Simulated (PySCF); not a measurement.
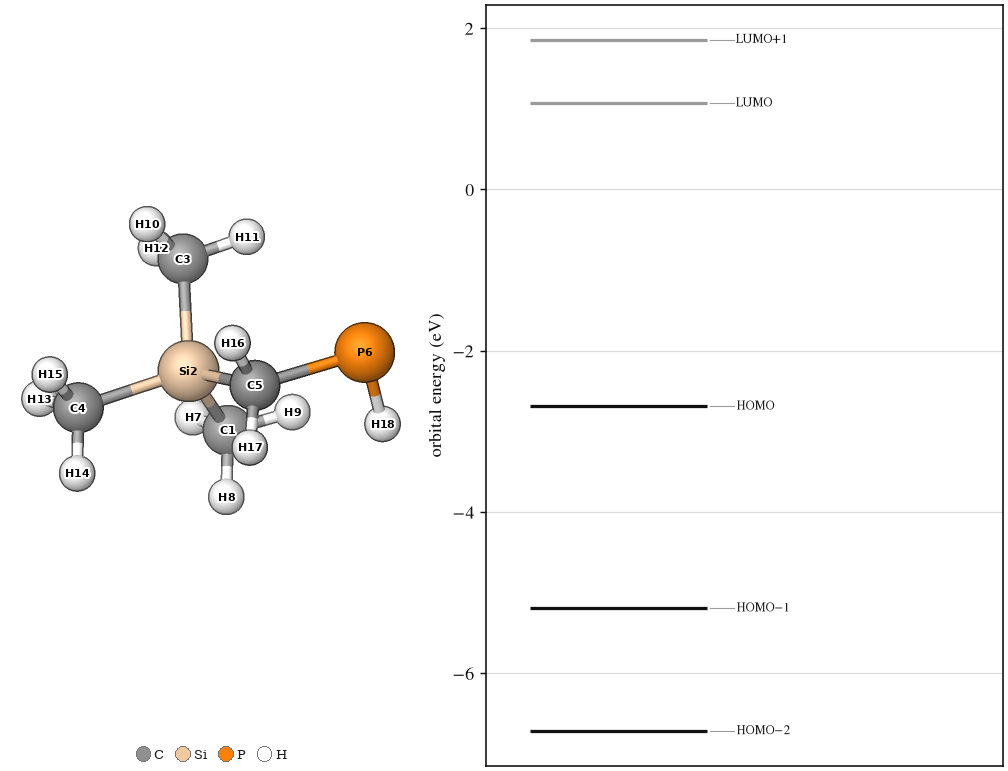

C₄H₁₂PSi⁻, SMILES C[Si](C)(C)C[PH-]. Kohn-Sham orbital energies near the frontier, B3LYP/def2-SVPD (IEF-PCM chloroform), PySCF, at a PBE0-D3(BJ)/def2-SVP geometry (no frequency check); empty levels in grey, levels within 0.03 eV side by side.

Where do the frontier orbitals lie?

Answer. HOMO at −2.69 eV, LUMO at 1.07 eV, 3.76 eV apart.

How far below the HOMO does the next level lie?

Answer. 2.50 eV.

List the levels with the atoms that carry most of them (a dash for levels above zero or within 0.03 eV of another, where shares mean little).

Answer.
```csv
orbital,energy (eV),Löwdin shares
LUMO+1,1.85,–
LUMO,1.07,–
HOMO,−2.69,"P6 65 %, C5 13 %, H18 9 %"
HOMO−1,−5.20,"P6 61 %, C5 18 %, H18 11 %"
HOMO−2,−6.72,"C4 22 %, C1 14 %, P6 13 %"
```

Note: empty levels above zero depend strongly on the basis.

Timing: the TDDFT B3LYP/def2-SVPD run behind this (18 atoms in its input) needed 34 s of wall time on one thread of Arm Neoverse V1, with a peak memory of 1.1 GiB. The host was shared with other jobs, which can slow a run.
